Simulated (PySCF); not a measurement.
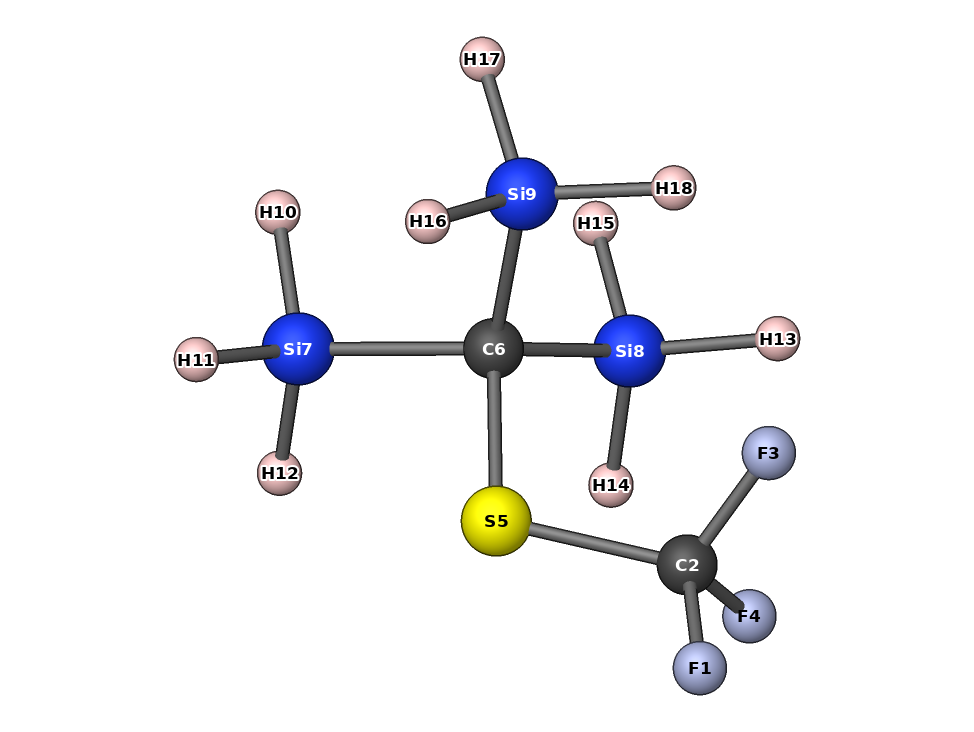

The questions are on isotropic NMR shieldings of the Si atoms. The computed structure is the end point of a GFN2-xTB optimisation. No frequency run is at hand to confirm it as a minimum. Method: GIAO PBE0/pcSseg-1 NMR shielding, non-relativistic, gas phase (PySCF 2.14.0).

List the isotropic NMR shieldings of the Si atoms.

| atom | σ (ppm) |
| --- | --- |
| Si7 | 410.3 |
| Si8 | 408.3 |
| Si9 | 404.2 |

The geometry is semi-empirical. Around Si such bond lengths and angles can be off by a tenth of an ångström or more and by several degrees, and values that hang on the shape move with them.

The PBE0/pcSseg-1 NMR shielding run behind this (18 atoms in its input) needed 1.8 min (wall time) on one thread of Arm Neoverse N1, with a peak memory of 1 GiB. The host was shared with other jobs, which can slow a run.
